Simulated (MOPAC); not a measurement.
**C2H5ClSi (SMILES ClC1C[SiH2]1) at PM3**

What is the vertical ionisation energy of C2H5ClSi at PM3? 

The results are computed with MOPAC 23.2.5.

3 further runs of the same task are left out: 3 set aside as unsound or not needed.

**1. The system as given**

The species is C2H5ClSi (9 atoms), meant as a singlet with charge 0. SMILES: `ClC1C[SiH2]1`. The shape was relaxed beforehand at PM3.

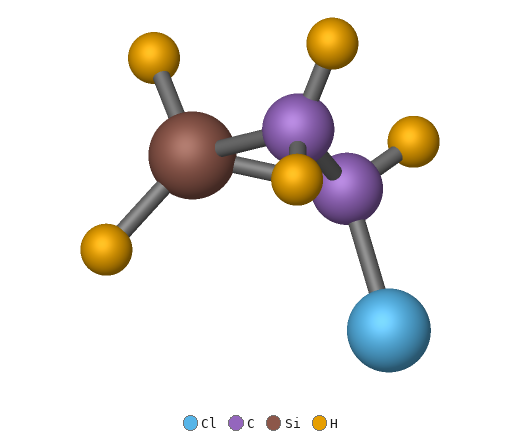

The structure, seen from a chosen angle (chlorine blue, carbon purple, silicon brown, hydrogen amber).

**2. Vibrational wavenumbers at PM3**

c2h5clsi.mop reads:

```
FORCE THERMO(200,600,200) PM3 AUX(PRECISION=6) THREADS=1
job C2H5ClSi

Cl    -0.589242 +1    -0.429372 +1    -2.188532 +1
C     -0.452059 +1     0.405917 +1    -0.681126 +1
C      0.903979 +1     0.306201 +1    -0.035121 +1
Si    -0.426577 +1    -0.568162 +1     0.870419 +1
H     -0.897442 +1     1.410611 +1    -0.754738 +1
H      1.673453 +1    -0.243344 +1    -0.589194 +1
H      1.348756 +1     1.241157 +1     0.319517 +1
H     -0.498720 +1    -2.049327 +1     0.805073 +1
H     -0.985829 +1     0.028404 +1     2.108444 +1
```

Run with:

```
$ mopac c2h5clsi.mop
```

c2h5clsi.out, shortened:

```text
MOPAC v23.2.5
PM3 CALCULATION RESULTS
[...]
           Empirical Formula: C2 H5 Cl Si  =     9 atoms
      MOLECULAR POINT GROUP   :   C1
[...]
 DIPOLE           X         Y         Z       TOTAL
 POINT-CHG.     1.046     0.076    -1.051     1.485
 HYBRID         0.241     0.120     0.862     0.903
 SUM            1.287     0.196    -0.189     1.316
          GRADIENT NORM =   0.04533
[...]
          ZERO POINT ENERGY      36.688 KCAL/MOL
[...]
 FREQUENCY           175.57         C 2 -- Si4         +18.5% (224.5%)      7.7%
[...]
 FREQUENCY           332.45         C 2 -- C 3         +20.9% (177.0%)      0.0%
[...]
 FREQUENCY          1892.89         Si4 -- H 8         +72.1% ( 84.5%)     99.3%
[...]
 FREQUENCY          3046.64         C 2 -- H 5         +96.4% ( 99.5%)    100.0%
[...]
 FREQUENCY          3091.56         C 3 -- H 6         +56.1% ( 77.4%)     97.8%
[...]
 FREQUENCY          3156.41         C 3 -- H 7         +57.7% ( 74.9%)     98.0%
[...]
   TEMP. (K)   PARTITION FUNCTION   H.O.F.    ENTHALPY  HEAT CAPACITY ENTROPY
                                   KCAL/MOL   CAL/MOLE    CAL/K/MOL  CAL/K/MOL
 298.00  VIB.     0.3474D+01                  1444.1148    12.6716     7.3205
         ROT.     0.9971D+05                   888.2803     2.9808    25.8536
         INT.     0.3464D+06                  2332.3951    15.6524    33.1742
         TRA.     0.8615D+27                  1480.4672     4.9680    39.4866
         TOT.                       17.099    3812.8623    20.6204    72.6608
 200.00  VIB.     0.1718D+01                   477.6215     6.9710     3.4635
         ROT.     0.5482D+05                   596.1613     2.9808    24.6650
[...]
           FORCE CONSTANT IN CARTESIAN COORDINATES (Millidynes/A)
    ATOM   CHEMICAL       X               Y               Z
   NUMBER   SYMBOL  FORCE CONSTANT  FORCE CONSTANT  FORCE CONSTANT
      1      Cl        2.923079        0.397694        0.252983
      2       C        4.805918        7.234488        4.768327
      3       C        7.182470        8.601593        4.944440
      4      Si        3.403274        1.984943        4.830842
      5       H        1.315199        2.568974        2.531606
      6       H        2.534241        3.533825        0.540097
      7       H        3.158714        0.841209        2.641562
      8       H        0.741797        0.295662        1.467658
      9       H        1.666988        0.496765        0.335852
[...]
 * JOB ENDED NORMALLY *
[...]
```

Wall time 0.12 s (1 thread of Arm Neoverse N1, shared host).

**3. The doublet cation: a single-point energy at PM3**

mol.mop reads:

```
PM3 DOUBLET 1SCF DISP CHARGE=1 AUX(PRECISION=6) THREADS=1


Cl    -0.589242 +1    -0.429372 +1    -2.188532 +1
C     -0.452059 +1     0.405917 +1    -0.681126 +1
C      0.903979 +1     0.306201 +1    -0.035121 +1
Si    -0.426577 +1    -0.568162 +1     0.870419 +1
H     -0.897442 +1     1.410611 +1    -0.754738 +1
H      1.673453 +1    -0.243344 +1    -0.589194 +1
H      1.348756 +1     1.241157 +1     0.319517 +1
H     -0.498720 +1    -2.049327 +1     0.805073 +1
H     -0.985829 +1     0.028404 +1     2.108444 +1
```

Run with:

```
$ mopac mol.mop
```

mol.out, shortened:

```text
MOPAC v23.2.5
PM3 CALCULATION RESULTS
[...]
           Empirical Formula: C2 H5 Cl Si  =     9 atoms
      MOLECULAR POINT GROUP   :   C1
[...]
     SCF FIELD WAS ACHIEVED
[...]
                              SUM =        221.74455 KCAL/MOL = FINAL HEAT OF FORMATION
          TOTAL ENERGY            =       -693.26897 EV
          ELECTRONIC ENERGY       =      -2007.47927 EV
          CORE-CORE REPULSION     =       1314.21030 EV
          COSMO AREA              =        122.67 SQUARE ANGSTROMS
          COSMO VOLUME            =        115.29 CUBIC ANGSTROMS
          IONIZATION POTENTIAL    =         14.798340 EV
          ALPHA SOMO LUMO (EV)    =        -14.798 -5.814
          BETA  SOMO LUMO (EV)    =        -14.992 -8.607
          NO. OF ALPHA ELECTRONS  =         12
          NO. OF BETA  ELECTRONS  =         11
          MOLECULAR WEIGHT        =         92.6000         POINT GROUP:  C1
[...]
              NET ATOMIC CHARGES AND DIPOLE CONTRIBUTIONS
  ATOM NO.   TYPE          CHARGE      No. of ELECS.   s-Pop       p-Pop
    1         Cl           0.456168        6.5438     1.98060     4.56323
    2          C          -0.393151        4.3932     1.26735     3.12580
    3          C          -0.278738        4.2787     1.18384     3.09489
    4         Si           0.931756        3.0682     0.93763     2.13062
    5          H           0.171869        0.8281     0.82813
    6          H           0.124262        0.8757     0.87574
    7          H           0.136471        0.8635     0.86353
    8          H          -0.077979        1.0780     1.07798
    9          H          -0.070660        1.0707     1.07066
 DIPOLE           X         Y         Z       TOTAL
 POINT-CHG.    -0.503    -0.916     1.755     2.043
 HYBRID         0.052     0.987    -0.451     1.087
 SUM           -0.451     0.071     1.304     1.382
[...]
                    (S**2)  =    0.755191
[...]
 * JOB ENDED NORMALLY *
[...]
```

Wall time 0.04 s (1 thread of Arm Neoverse N1, shared host).

**4. Results**

At PM3:

| quantity | value |
| --- | --- |
| run 2, PM3: heat of formation | 17.1 kcal/mol |
| run 2, PM3: lowest harmonic wavenumber | 176 cm⁻¹ |
| run 2, PM3: highest harmonic wavenumber | 3156 cm⁻¹ |
| run 2, PM3: zero-point energy | 153.5 kJ/mol |
| doublet cation: total energy | -25.47716 Eh |
| doublet cation: HOMO energy (over α and β) | -14.80 eV |
| doublet cation: LUMO energy (over α and β) | -8.61 eV |
| doublet cation: heat of formation | 221.7 kcal/mol |
| doublet cation: ⟨S²⟩ | 0.755 |
| vertical ionisation energy (to the doublet cation) | 8.874 eV |

**Reading.** The vertical ionisation energy comes to 8.87 eV (205 kcal/mol). All 21 modes (run 2, PM3) are real, so the shape is a minimum at this level.
